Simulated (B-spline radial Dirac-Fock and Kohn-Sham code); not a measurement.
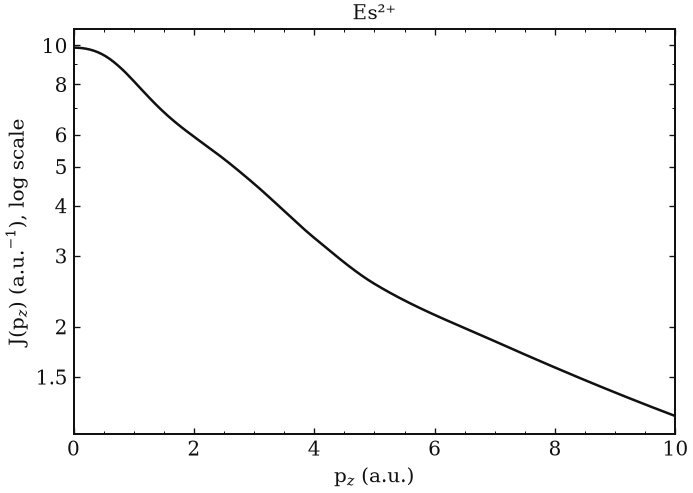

The total Compton profile J(pz). System: Es²⁺, configuration [Rn] 5f11. Level of theory: the impulse approximation on the Dirac–Fock momentum density (average of configuration); calculated with a B-spline radial code.

What is the area under the whole profile, from −∞ to ∞?

Answer. 97, the number of electrons.

What is the peak value?

Answer. J(0) = 9.88 a.u.⁻¹.

What is the half width at half maximum?

Answer. About 2.7 a.u.
